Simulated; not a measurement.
**Molecular dynamics, with input and output: CH6NSi2 (charge +1) (part 1 of 4)**

The run: molecular dynamics of CH6NSi2, charge +1. Method and program: RKS r2SCAN-D4/STO-3G.

It belongs to a series of runs on one base structure; here: dynamics from the highest image of the converged band. Figures and captions count atoms from 1; the log counts them from 0 in places.

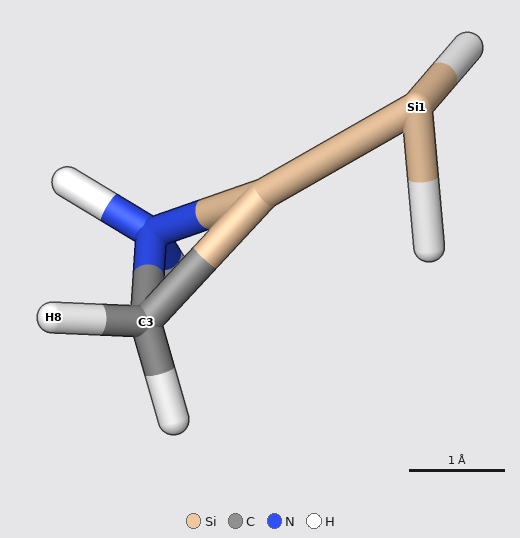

*The input geometry (stick view, seen at a tilt; atoms are numbered from 1 in the order of the input).*

Bond lengths as drawn: C–H 1.10 Å, C–N 1.56 Å, C–Si 1.85 Å, H–N 1.05 Å, H–Si 1.48 to 1.59 Å, N–Si 1.92 Å and Si–Si 2.19 Å.

Input file:
```yaml
crystal:
  periodic: [false, false, false]
  atoms:
    - { symbol: Si, position_ang: [-1.63497, 1.697363, -1.553371] }
    - { symbol: Si, position_ang: [-0.237728, 0.509052, -0.364694] }
    - { symbol: C, position_ang: [0.912637, -0.936199, -0.239921] }
    - { symbol: "N", position_ang: [0.740811, -0.198539, 1.125065] }
    - { symbol: H, position_ang: [-1.908794, 0.167552, -1.240674] }
    - { symbol: H, position_ang: [-2.288362, 2.162632, -0.308175] }
    - { symbol: H, position_ang: [0.537675, -1.969688, -0.191405] }
    - { symbol: H, position_ang: [1.948402, -0.886159, -0.607879] }
    - { symbol: H, position_ang: [1.621062, 0.240576, 1.498602] }
    - { symbol: H, position_ang: [0.309268, -0.786599, 1.88246] }
total_charge: 1
basis:
  gaussian: { orbitals: STO-3G }
hamiltonian:
  xc: r2scan
  dispersion: d4
md:
  timestep: 0.5
  n_steps: 200
  ensemble: nve
  temperature: 300.0
  initial_velocities: maxwell_boltzmann
  seed: 6145
```

Launched with:
```bash
dft run input.yaml --threads 1 --pin off --max-ram 2048MiB --backend cpu --events-out ev --progress --plain --runs-dir out
```

Output:
```
Engine: dft, aarch64-unknown-linux-gnu
Functional definition: r2SCAN
  parameter k0 = 0.174
  parameter k1 = 0.065
  parameter a1 = 4.9479
  exchange = r2scan_x(k0 = k0, k1 = k1, a1 = a1)
  correlation = r2scan_c
463 factors; integrals over basis functions are off by at most 1.1e-5 eV
mean field evaluation 1: about -18152.3729 eV, gradient 2.5e1 eV
mean field evaluation 2: about -18149.0475 eV, gradient 4.2e1 eV
mean field evaluation 4: about -18154.4313 eV, gradient 4.5e0 eV
mean field evaluation 8: about -18154.4521 eV, gradient 3.2e-2 eV
mean field -18154.45206001 eV, -667.1638076758 hartree, gradient 3.5e-6 eV, S^2 0.000000; 0 other end points of the search recorded, 0 dependent functions left out
the calculation of the forces begins
reference -18154.45206685 eV, -667.1638079271 hartree; 23, 23 occupied and 11, 11 virtual orbitals, 463 factors
md step     0: t =     0.00 fs  T =   300.0 K  F+E_penalty+E_count = -18154.50054432 eV  E_kin = 0.310224 eV  conserved = -18154.19032032 eV  (23 SCF iters)
these checks for a lower state are left out or cut short: starts, cluster_reference, orbital_swaps, neighbouring_geometries, increment
463 factors; integrals over basis functions are off by at most 1.0e-5 eV
mean field evaluation 16: about -18154.5126 eV, gradient 5.9e-1 eV
mean field -18154.44163834 eV, -667.1634246864 hartree, gradient 1.0e-5 eV, S^2 0.000000; 0 other end points of the search recorded, 0 dependent functions left out
the calculation of the forces begins
reference -18154.44164518 eV, -667.1634249380 hartree; 23, 23 occupied and 11, 11 virtual orbitals, 463 factors
md step     1: t =     0.50 fs  T =   290.1 K  F+E_penalty+E_count = -18154.49009686 eV  E_kin = 0.299994 eV  conserved = -18154.19010271 eV  (28 SCF iters)
[... from here on the SCF iterations and repeated set-up lines of each step are left out, up to the last step ...]
md step     2: t =     1.00 fs  T =   262.9 K  F+E_penalty+E_count = -18154.46151725 eV  E_kin = 0.271907 eV  conserved = -18154.18961045 eV  (28 SCF iters)
md step     3: t =     1.50 fs  T =   225.7 K  F+E_penalty+E_count = -18154.42239965 eV  E_kin = 0.233384 eV  conserved = -18154.18901524 eV  (28 SCF iters)
md step     4: t =     2.00 fs  T =   187.2 K  F+E_penalty+E_count = -18154.38205670 eV  E_kin = 0.193571 eV  conserved = -18154.18848570 eV  (28 SCF iters)
md step     5: t =     2.50 fs  T =   155.4 K  F+E_penalty+E_count = -18154.34883680 eV  E_kin = 0.160689 eV  conserved = -18154.18814785 eV  (29 SCF iters)
md step     6: t =     3.00 fs  T =   135.4 K  F+E_penalty+E_count = -18154.32808914 eV  E_kin = 0.140023 eV  conserved = -18154.18806653 eV  (21 SCF iters)
md step     7: t =     3.50 fs  T =   128.5 K  F+E_penalty+E_count = -18154.32111282 eV  E_kin = 0.132874 eV  conserved = -18154.18823909 eV  (21 SCF iters)
md step     8: t =     4.00 fs  T =   132.1 K  F+E_penalty+E_count = -18154.32520422 eV  E_kin = 0.136607 eV  conserved = -18154.18859745 eV  (29 SCF iters)
md step     9: t =     4.50 fs  T =   140.9 K  F+E_penalty+E_count = -18154.33476679 eV  E_kin = 0.145748 eV  conserved = -18154.18901904 eV  (28 SCF iters)
md step    10: t =     5.00 fs  T =   148.9 K  F+E_penalty+E_count = -18154.34327922 eV  E_kin = 0.153925 eV  conserved = -18154.18935387 eV  (27 SCF iters)
md step    11: t =     5.50 fs  T =   151.0 K  F+E_penalty+E_count = -18154.34565584 eV  E_kin = 0.156182 eV  conserved = -18154.18947354 eV  (27 SCF iters)
md step    12: t =     6.00 fs  T =   145.9 K  F+E_penalty+E_count = -18154.34021933 eV  E_kin = 0.150889 eV  conserved = -18154.18932991 eV  (27 SCF iters)
md step    13: t =     6.50 fs  T =   135.7 K  F+E_penalty+E_count = -18154.32937171 eV  E_kin = 0.140373 eV  conserved = -18154.18899837 eV  (26 SCF iters)
md step    14: t =     7.00 fs  T =   125.4 K  F+E_penalty+E_count = -18154.31836673 eV  E_kin = 0.129708 eV  conserved = -18154.18865856 eV  (28 SCF iters)
md step    15: t =     7.50 fs  T =   119.9 K  F+E_penalty+E_count = -18154.31252539 eV  E_kin = 0.124023 eV  conserved = -18154.18850227 eV  (28 SCF iters)
md step    16: t =     8.00 fs  T =   121.6 K  F+E_penalty+E_count = -18154.31432051 eV  E_kin = 0.125706 eV  conserved = -18154.18861436 eV  (28 SCF iters)
md step    17: t =     8.50 fs  T =   128.8 K  F+E_penalty+E_count = -18154.32210580 eV  E_kin = 0.133191 eV  conserved = -18154.18891461 eV  (25 SCF iters)
md step    18: t =     9.00 fs  T =   137.4 K  F+E_penalty+E_count = -18154.33130151 eV  E_kin = 0.142082 eV  conserved = -18154.18921978 eV  (28 SCF iters)
md step    19: t =     9.50 fs  T =   142.9 K  F+E_penalty+E_count = -18154.33715501 eV  E_kin = 0.147789 eV  conserved = -18154.18936617 eV  (27 SCF iters)
md step    20: t =    10.00 fs  T =   143.1 K  F+E_penalty+E_count = -18154.33726259 eV  E_kin = 0.147964 eV  conserved = -18154.18929894 eV  (27 SCF iters)
md step    21: t =    10.50 fs  T =   138.7 K  F+E_penalty+E_count = -18154.33248899 eV  E_kin = 0.143413 eV  conserved = -18154.18907595 eV  (27 SCF iters)
md step    22: t =    11.00 fs  T =   132.8 K  F+E_penalty+E_count = -18154.32616063 eV  E_kin = 0.137350 eV  conserved = -18154.18881052 eV  (27 SCF iters)
md step    23: t =    11.50 fs  T =   129.3 K  F+E_penalty+E_count = -18154.32234381 eV  E_kin = 0.133735 eV  conserved = -18154.18860929 eV  (27 SCF iters)
md step    24: t =    12.00 fs  T =   131.1 K  F+E_penalty+E_count = -18154.32415558 eV  E_kin = 0.135617 eV  conserved = -18154.18853850 eV  (27 SCF iters)
md step    25: t =    12.50 fs  T =   139.3 K  F+E_penalty+E_count = -18154.33267023 eV  E_kin = 0.144053 eV  conserved = -18154.18861755 eV  (28 SCF iters)
md step    26: t =    13.00 fs  T =   152.5 K  F+E_penalty+E_count = -18154.34656339 eV  E_kin = 0.157736 eV  conserved = -18154.18882732 eV  (27 SCF iters)
md step    27: t =    13.50 fs  T =   167.6 K  F+E_penalty+E_count = -18154.36241007 eV  E_kin = 0.173293 eV  conserved = -18154.18911673 eV  (28 SCF iters)
md step    28: t =    14.00 fs  T =   180.0 K  F+E_penalty+E_count = -18154.37553694 eV  E_kin = 0.186131 eV  conserved = -18154.18940556 eV  (28 SCF iters)
md step    29: t =    14.50 fs  T =   185.4 K  F+E_penalty+E_count = -18154.38133353 eV  E_kin = 0.191735 eV  conserved = -18154.18959822 eV  (28 SCF iters)
md step    30: t =    15.00 fs  T =   181.0 K  F+E_penalty+E_count = -18154.37680079 eV  E_kin = 0.187196 eV  conserved = -18154.18960474 eV  (28 SCF iters)
md step    31: t =    15.50 fs  T =   166.9 K  F+E_penalty+E_count = -18154.36194846 eV  E_kin = 0.172569 eV  conserved = -18154.18937939 eV  (28 SCF iters)
md step    32: t =    16.00 fs  T =   146.5 K  F+E_penalty+E_count = -18154.34045151 eV  E_kin = 0.151492 eV  conserved = -18154.18895921 eV  (28 SCF iters)
md step    33: t =    16.50 fs  T =   126.2 K  F+E_penalty+E_count = -18154.31898790 eV  E_kin = 0.130508 eV  conserved = -18154.18848039 eV  (28 SCF iters)
md step    34: t =    17.00 fs  T =   113.1 K  F+E_penalty+E_count = -18154.30506295 eV  E_kin = 0.116921 eV  conserved = -18154.18814163 eV  (27 SCF iters)
md step    35: t =    17.50 fs  T =   112.0 K  F+E_penalty+E_count = -18154.30393513 eV  E_kin = 0.115825 eV  conserved = -18154.18811007 eV  (27 SCF iters)
md step    36: t =    18.00 fs  T =   123.5 K  F+E_penalty+E_count = -18154.31608549 eV  E_kin = 0.127667 eV  conserved = -18154.18841853 eV  (24 SCF iters)
md step    37: t =    18.50 fs  T =   142.9 K  F+E_penalty+E_count = -18154.33674265 eV  E_kin = 0.147807 eV  conserved = -18154.18893518 eV  (28 SCF iters)
md step    38: t =    19.00 fs  T =   162.9 K  F+E_penalty+E_count = -18154.35789332 eV  E_kin = 0.168456 eV  conserved = -18154.18943709 eV  (28 SCF iters)
md step    39: t =    19.50 fs  T =   176.0 K  F+E_penalty+E_count = -18154.37168687 eV  E_kin = 0.181955 eV  conserved = -18154.18973172 eV  (28 SCF iters)
md step    40: t =    20.00 fs  T =   177.6 K  F+E_penalty+E_count = -18154.37342589 eV  E_kin = 0.183686 eV  conserved = -18154.18973947 eV  (28 SCF iters)
md step    41: t =    20.50 fs  T =   167.7 K  F+E_penalty+E_count = -18154.36287788 eV  E_kin = 0.173382 eV  conserved = -18154.18949622 eV  (29 SCF iters)
md step    42: t =    21.00 fs  T =   149.6 K  F+E_penalty+E_count = -18154.34378496 eV  E_kin = 0.154676 eV  conserved = -18154.18910916 eV  (29 SCF iters)
md step    43: t =    21.50 fs  T =   129.1 K  F+E_penalty+E_count = -18154.32222778 eV  E_kin = 0.133526 eV  conserved = -18154.18870190 eV  (28 SCF iters)
md step    44: t =    22.00 fs  T =   112.4 K  F+E_penalty+E_count = -18154.30466000 eV  E_kin = 0.116278 eV  conserved = -18154.18838232 eV  (21 SCF iters)
md step    45: t =    22.50 fs  T =   104.4 K  F+E_penalty+E_count = -18154.29616340 eV  E_kin = 0.107937 eV  conserved = -18154.18822689 eV  (22 SCF iters)
md step    46: t =    23.00 fs  T =   107.3 K  F+E_penalty+E_count = -18154.29921186 eV  E_kin = 0.110940 eV  conserved = -18154.18827157 eV  (22 SCF iters)
md step    47: t =    23.50 fs  T =   120.5 K  F+E_penalty+E_count = -18154.31310488 eV  E_kin = 0.124600 eV  conserved = -18154.18850484 eV  (22 SCF iters)
md step    48: t =    24.00 fs  T =   140.5 K  F+E_penalty+E_count = -18154.33417666 eV  E_kin = 0.145312 eV  conserved = -18154.18886445 eV  (27 SCF iters)
md step    49: t =    24.50 fs  T =   162.0 K  F+E_penalty+E_count = -18154.35680922 eV  E_kin = 0.167564 eV  conserved = -18154.18924484 eV  (29 SCF iters)
md step    50: t =    25.00 fs  T =   179.5 K  F+E_penalty+E_count = -18154.37510396 eV  E_kin = 0.185582 eV  conserved = -18154.18952162 eV  (29 SCF iters)
md step    51: t =    25.50 fs  T =   188.8 K  F+E_penalty+E_count = -18154.38481110 eV  E_kin = 0.195218 eV  conserved = -18154.18959348 eV  (29 SCF iters)
md step    52: t =    26.00 fs  T =   189.0 K  F+E_penalty+E_count = -18154.38486236 eV  E_kin = 0.195431 eV  conserved = -18154.18943141 eV  (28 SCF iters)
md step    53: t =    26.50 fs  T =   182.4 K  F+E_penalty+E_count = -18154.37775911 eV  E_kin = 0.188648 eV  conserved = -18154.18911153 eV  (28 SCF iters)
md step    54: t =    27.00 fs  T =   173.7 K  F+E_penalty+E_count = -18154.36836749 eV  E_kin = 0.179573 eV  conserved = -18154.18879425 eV  (24 SCF iters)
md step    55: t =    27.50 fs  T =   167.1 K  F+E_penalty+E_count = -18154.36148330 eV  E_kin = 0.172845 eV  conserved = -18154.18863850 eV  (27 SCF iters)
md step    56: t =    28.00 fs  T =   165.1 K  F+E_penalty+E_count = -18154.35945421 eV  E_kin = 0.170752 eV  conserved = -18154.18870214 eV  (27 SCF iters)
md step    57: t =    28.50 fs  T =   166.7 K  F+E_penalty+E_count = -18154.36131840 eV  E_kin = 0.172411 eV  conserved = -18154.18890772 eV  (28 SCF iters)
md step    58: t =    29.00 fs  T =   169.1 K  F+E_penalty+E_count = -18154.36394706 eV  E_kin = 0.174843 eV  conserved = -18154.18910439 eV  (28 SCF iters)
md step    59: t =    29.50 fs  T =   169.4 K  F+E_penalty+E_count = -18154.36430069 eV  E_kin = 0.175131 eV  conserved = -18154.18916949 eV  (28 SCF iters)
md step    60: t =    30.00 fs  T =   166.6 K  F+E_penalty+E_count = -18154.36130412 eV  E_kin = 0.172232 eV  conserved = -18154.18907193 eV  (27 SCF iters)
md step    61: t =    30.50 fs  T =   162.0 K  F+E_penalty+E_count = -18154.35636504 eV  E_kin = 0.167496 eV  conserved = -18154.18886891 eV  (28 SCF iters)
md step    62: t =    31.00 fs  T =   158.5 K  F+E_penalty+E_count = -18154.35254761 eV  E_kin = 0.163889 eV  conserved = -18154.18865827 eV  (28 SCF iters)
md step    63: t =    31.50 fs  T =   159.1 K  F+E_penalty+E_count = -18154.35308284 eV  E_kin = 0.164554 eV  conserved = -18154.18852907 eV  (27 SCF iters)
md step    64: t =    32.00 fs  T =   165.8 K  F+E_penalty+E_count = -18154.35997730 eV  E_kin = 0.171445 eV  conserved = -18154.18853206 eV  (27 SCF iters)
md step    65: t =    32.50 fs  T =   178.4 K  F+E_penalty+E_count = -18154.37319506 eV  E_kin = 0.184521 eV  conserved = -18154.18867361 eV  (28 SCF iters)
md step    66: t =    33.00 fs  T =   195.0 K  F+E_penalty+E_count = -18154.39053684 eV  E_kin = 0.201614 eV  conserved = -18154.18892330 eV  (27 SCF iters)
md step    67: t =    33.50 fs  T =   211.7 K  F+E_penalty+E_count = -18154.40811900 eV  E_kin = 0.218895 eV  conserved = -18154.18922425 eV  (26 SCF iters)
md step    68: t =    34.00 fs  T =   224.2 K  F+E_penalty+E_count = -18154.42129653 eV  E_kin = 0.231797 eV  conserved = -18154.18949915 eV  (27 SCF iters)
md step    69: t =    34.50 fs  T =   228.5 K  F+E_penalty+E_count = -18154.42591484 eV  E_kin = 0.236259 eV  conserved = -18154.18965600 eV  (26 SCF iters)
md step    70: t =    35.00 fs  T =   222.6 K  F+E_penalty+E_count = -18154.41976317 eV  E_kin = 0.230156 eV  conserved = -18154.18960704 eV  (26 SCF iters)
md step    71: t =    35.50 fs  T =   207.5 K  F+E_penalty+E_count = -18154.40390754 eV  E_kin = 0.214599 eV  conserved = -18154.18930887 eV  (26 SCF iters)
md step    72: t =    36.00 fs  T =   188.0 K  F+E_penalty+E_count = -18154.38326782 eV  E_kin = 0.194453 eV  conserved = -18154.18881480 eV  (24 SCF iters)
md step    73: t =    36.50 fs  T =   171.6 K  F+E_penalty+E_count = -18154.36569034 eV  E_kin = 0.177396 eV  conserved = -18154.18829392 eV  (26 SCF iters)
md step    74: t =    37.00 fs  T =   165.7 K  F+E_penalty+E_count = -18154.35929552 eV  E_kin = 0.171321 eV  conserved = -18154.18797447 eV  (26 SCF iters)
md step    75: t =    37.50 fs  T =   175.0 K  F+E_penalty+E_count = -18154.36901038 eV  E_kin = 0.180992 eV  conserved = -18154.18801886 eV  (26 SCF iters)
md step    76: t =    38.00 fs  T =   199.0 K  F+E_penalty+E_count = -18154.39414917 eV  E_kin = 0.205736 eV  conserved = -18154.18841302 eV  (26 SCF iters)
md step    77: t =    38.50 fs  T =   231.8 K  F+E_penalty+E_count = -18154.42862405 eV  E_kin = 0.239652 eV  conserved = -18154.18897254 eV  (27 SCF iters)
md step    78: t =    39.00 fs  T =   265.2 K  F+E_penalty+E_count = -18154.46372867 eV  E_kin = 0.274274 eV  conserved = -18154.18945511 eV  (26 SCF iters)
md step    79: t =    39.50 fs  T =   292.2 K  F+E_penalty+E_count = -18154.49182753 eV  E_kin = 0.302135 eV  conserved = -18154.18969297 eV  (26 SCF iters)
md step    80: t =    40.00 fs  T =   308.8 K  F+E_penalty+E_count = -18154.50898525 eV  E_kin = 0.319333 eV  conserved = -18154.18965220 eV  (27 SCF iters)
md step    81: t =    40.50 fs  T =   315.4 K  F+E_penalty+E_count = -18154.51559786 eV  E_kin = 0.326191 eV  conserved = -18154.18940662 eV  (27 SCF iters)
md step    82: t =    41.00 fs  T =   315.5 K  F+E_penalty+E_count = -18154.51533991 eV  E_kin = 0.326265 eV  conserved = -18154.18907495 eV  (27 SCF iters)
md step    83: t =    41.50 fs  T =   313.9 K  F+E_penalty+E_count = -18154.51335439 eV  E_kin = 0.324588 eV  conserved = -18154.18876599 eV  (27 SCF iters)
md step    84: t =    42.00 fs  T =   315.2 K  F+E_penalty+E_count = -18154.51451529 eV  E_kin = 0.325958 eV  conserved = -18154.18855747 eV  (27 SCF iters)
md step    85: t =    42.50 fs  T =   322.7 K  F+E_penalty+E_count = -18154.52215699 eV  E_kin = 0.333665 eV  conserved = -18154.18849198 eV  (26 SCF iters)
md step    86: t =    43.00 fs  T =   337.3 K  F+E_penalty+E_count = -18154.53735158 eV  E_kin = 0.348769 eV  conserved = -18154.18858272 eV  (26 SCF iters)
md step    87: t =    43.50 fs  T =   357.7 K  F+E_penalty+E_count = -18154.55869166 eV  E_kin = 0.369880 eV  conserved = -18154.18881132 eV  (27 SCF iters)
md step    88: t =    44.00 fs  T =   380.5 K  F+E_penalty+E_count = -18154.58261318 eV  E_kin = 0.393493 eV  conserved = -18154.18912050 eV  (25 SCF iters)
md step    89: t =    44.50 fs  T =   401.3 K  F+E_penalty+E_count = -18154.60435721 eV  E_kin = 0.414946 eV  conserved = -18154.18941094 eV  (27 SCF iters)
md step    90: t =    45.00 fs  T =   415.8 K  F+E_penalty+E_count = -18154.61955506 eV  E_kin = 0.429992 eV  conserved = -18154.18956351 eV  (26 SCF iters)
md step    91: t =    45.50 fs  T =   422.2 K  F+E_penalty+E_count = -18154.62605074 eV  E_kin = 0.436555 eV  conserved = -18154.18949581 eV  (24 SCF iters)
md step    92: t =    46.00 fs  T =   421.5 K  F+E_penalty+E_count = -18154.62512932 eV  E_kin = 0.435910 eV  conserved = -18154.18921896 eV  (26 SCF iters)
md step    93: t =    46.50 fs  T =   418.2 K  F+E_penalty+E_count = -18154.62127135 eV  E_kin = 0.432411 eV  conserved = -18154.18886084 eV  (27 SCF iters)
md step    94: t =    47.00 fs  T =   417.3 K  F+E_penalty+E_count = -18154.62017061 eV  E_kin = 0.431565 eV  conserved = -18154.18860552 eV  (26 SCF iters)
md step    95: t =    47.50 fs  T =   422.9 K  F+E_penalty+E_count = -18154.62593120 eV  E_kin = 0.437351 eV  conserved = -18154.18858035 eV  (27 SCF iters)
md step    96: t =    48.00 fs  T =   435.5 K  F+E_penalty+E_count = -18154.63913015 eV  E_kin = 0.450357 eV  conserved = -18154.18877270 eV  (27 SCF iters)
md step    97: t =    48.50 fs  T =   452.5 K  F+E_penalty+E_count = -18154.65696714 eV  E_kin = 0.467918 eV  conserved = -18154.18904934 eV  (26 SCF iters)
md step    98: t =    49.00 fs  T =   470.0 K  F+E_penalty+E_count = -18154.67522566 eV  E_kin = 0.485966 eV  conserved = -18154.18925917 eV  (27 SCF iters)
md step    99: t =    49.50 fs  T =   484.7 K  F+E_penalty+E_count = -18154.69056923 eV  E_kin = 0.501243 eV  conserved = -18154.18932599 eV  (26 SCF iters)
md step   100: t =    50.00 fs  T =   495.6 K  F+E_penalty+E_count = -18154.70178328 eV  E_kin = 0.512515 eV  conserved = -18154.18926783 eV  (26 SCF iters)
md step   101: t =    50.50 fs  T =   503.3 K  F+E_penalty+E_count = -18154.70960465 eV  E_kin = 0.520450 eV  conserved = -18154.18915479 eV  (26 SCF iters)
md step   102: t =    51.00 fs  T =   509.3 K  F+E_penalty+E_count = -18154.71571515 eV  E_kin = 0.526661 eV  conserved = -18154.18905453 eV  (27 SCF iters)
md step   103: t =    51.50 fs  T =   515.1 K  F+E_penalty+E_count = -18154.72169780 eV  E_kin = 0.532694 eV  conserved = -18154.18900379 eV  (27 SCF iters)
md step   104: t =    52.00 fs  T =   521.6 K  F+E_penalty+E_count = -18154.72840212 eV  E_kin = 0.539388 eV  conserved = -18154.18901410 eV  (27 SCF iters)
```

Cost: the r2SCAN-D4/STO-3G dynamics run behind this (10 atoms in its input) took 7.9 min on one thread of Arm Neoverse V2, with a peak memory of 0.11 GiB. The host was shared, so the time is rough. The program was a development build.
